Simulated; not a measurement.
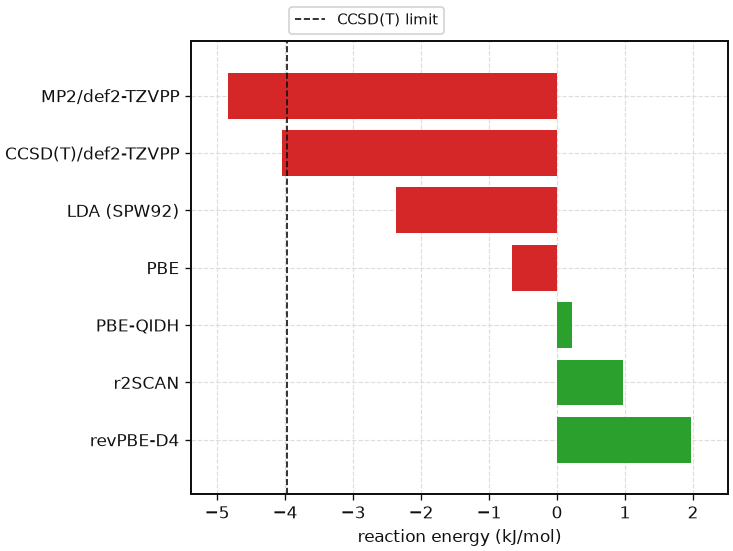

Electronic reaction energy of InBrF₂ ([F][In]([F])[Br]) + SiHOBr (O[Si]Br) [singlet] → InHOBrF ([OH][In]([F])[Br]) + SiBrF (F[Si]Br) [singlet] (SMILES in brackets) at several levels (functionals in def2-TZVPP unless a basis is named), isolated molecules at PBE0-D4 triple-zeta geometries, minima by their frequencies, no zero-point or thermal terms. The line is frozen-core CCSD(T) at the basis limit (MP2 extrapolated from triple and quadruple zeta, plus CCSD(T) less MP2 in a smaller set). PBE-QIDH holds a correlation term that converges slowly with the basis, so part of the distance to the limit is basis error. No dispersion term is added to PBE, PBE-QIDH and r2SCAN. The distance of MP2/def2-TZVPP and CCSD(T)/def2-TZVPP to the limit includes basis error. Core potentials past Kr.

Which level comes closest to the line (CCSD(T) limit), and which misses most?

Closest CCSD(T)/def2-TZVPP (−4.0 kJ/mol), against −4.0 kJ/mol; farthest revPBE-D4 (2.0 kJ/mol).

What range do the values span, the line included?

From −4.8 kJ/mol (MP2/def2-TZVPP) to 2.0 kJ/mol (revPBE-D4).

Known limits of this run: no scalar relativity up to krypton; outer-core shells are correlated without core-valence functions, which makes the correlated values less sure; spin-orbit coupling is left out, and with In it can shift these values.
